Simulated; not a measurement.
**Zn: a trial structure relaxed**

Aim: relax Zn from this start, graphite type (P6_3/mmc, No. 194), and see where it ends.

Method: DFT PBE, scalar-relativistic, plane waves, PAW.

### 1 The structure to begin with

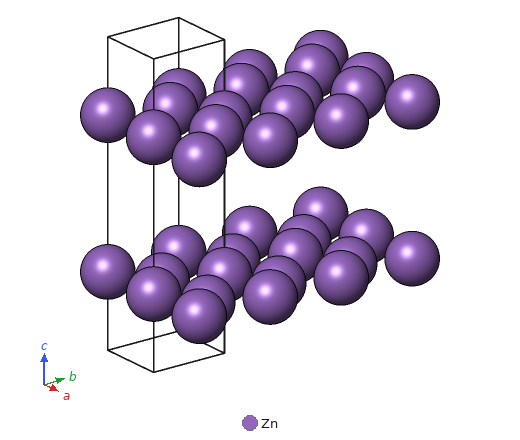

Start, viewed slightly off an axis; zinc purple. 2×3×1 cells are drawn. Atoms on the faces are drawn again on the opposite ones.

Coordinates:

```cif
data_structure
_symmetry_space_group_name_H-M 'P 1'
_symmetry_Int_Tables_number 1
_cell_length_a 3.0268
_cell_length_b 3.0268
_cell_length_c 8.2438
_cell_angle_alpha 90.000
_cell_angle_beta 90.000
_cell_angle_gamma 120.000
_cell_volume 65.41
loop_
_atom_site_label
_atom_site_type_symbol
_atom_site_fract_x
_atom_site_fract_y
_atom_site_fract_z
_atom_site_occupancy
Zn1 Zn 0.00000 0.00000 0.25000 1
Zn2 Zn 0.00000 0.00000 0.75000 1
Zn3 Zn 0.33333 0.66667 0.75000 1
Zn4 Zn 0.66667 0.33333 0.25000 1
```

This is candidate A: graphite type (P6_3/mmc, No. 194).

### 2 Quick check of gap, pressure and forces (candidate A)

File input.yaml:

```yaml
crystal:
  lattice:
    - [3.0268385533, 0.0, 0.0]
    - [-1.5134192767, 2.6213190803, 0.0]
    - [0.0, 0.0, 8.2438285802]
  atoms:
    - { symbol: Zn, position: [0.0, 0.0, 0.25] }
    - { symbol: Zn, position: [0.0, 0.0, 0.75] }
    - { symbol: Zn, position: [0.3333333333, 0.6666666667, 0.75] }
    - { symbol: Zn, position: [0.6666666667, 0.3333333333, 0.25] }
basis:
  ecutwfc: 420
kpoints:
  mp_grid: { grid: [6, 6, 2] }
hamiltonian:
  xc: pbe
scf:
  occupations: { method: gaussian, width: 0.1 }
  lower_state_search: "off"
output:
  forces: true
  stress: true
  eigenvalues: true
```

Standard output, shortened:

```text
[...]
SCF converged after 7 iterations
Free energy (F): -13252.909916 eV
[...]
E sigma→0 (E₀):  -13252.905688 eV
Entropy (-TS):   -0.008456 eV (-2.114 meV/atom)
Fermi energy:    9.880690 eV
[...]
--- Forces (eV/Å), atoms counted from 1 ---
  atom   1  Zn     0.00000000     0.00000000     0.00000000
  atom   2  Zn    -0.00000000    -0.00000000     0.00000000
  atom   3  Zn     0.00000000     0.00000000     0.00000000
  atom   4  Zn     0.00000000     0.00000000     0.00000000
[...]
--- Stress (GPa, compression-positive) ---
      208.810813       0.000000       0.000000
        0.000000     208.810813       0.000000
        0.000000       0.000000      -0.240581
  P = ⅓ Tr σ = 139.1270 GPa (1391.270 kbar)
--- Band table (eV; the first three rows and the last of 14) ---
[...]
```

Run time: 2.9 s. Hardware: 1 thread of an x86-64 CPU, shared host; peak memory 0.47 GiB.

Read-out: pressure 139.1 GPa, largest force 0.00 eV/Å, gap on this mesh none (metal). With stress or forces this large, a rough relaxation on a coarse mesh goes ahead of the careful one.

[end of part 1 of 4]
